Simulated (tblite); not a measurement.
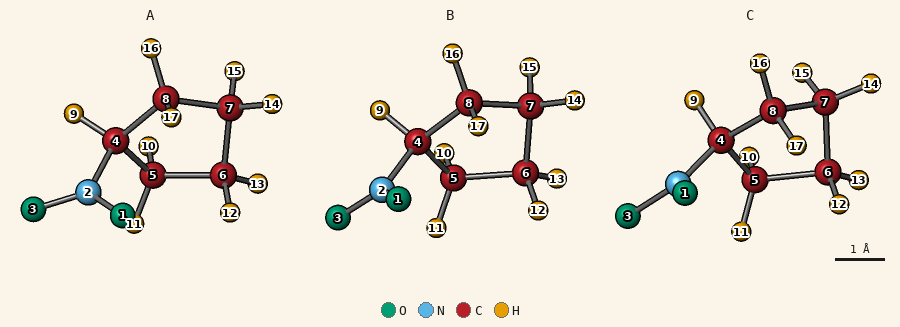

3 geometries from one relaxation of C5H9NO2, in shuffled order. A ball-and-stick model, seen from a free direction.

Method: GFN2-xTB geometry optimisation, gas phase in tblite 0.8.0. 

Order the frames from highest to lowest energy.

Answer. C, B, A. They are steps 0, 50, 104, at +1.630 eV, +0.031 eV relative to the last. Over 104 geometry steps the energy falls by 1.630 eV. The atom that moves furthest after the best rigid fit is O1 (0.94 Å). By element the largest moves are O 0.94 Å, H 0.79 Å, C 0.33 Å, N 0.29 Å. Among the contacts that change: N2–O3 1.412 → 1.209 Å, N2–C4 1.428 → 1.482 Å, O1–N2 1.258 → 1.206 Å, C4–C8 1.484 → 1.533 Å. Among the angles between lasting bonds that change: C7–C8–H17 102.5° → 109.6°, C4–C8–C7 99.0° → 106.0°, N2–C4–H9 112.5° → 105.7°. Among other motions, torsion angles change about C4–C8 by about 35°, N2–C4 by about 35°, C7–C8 by about 30°.
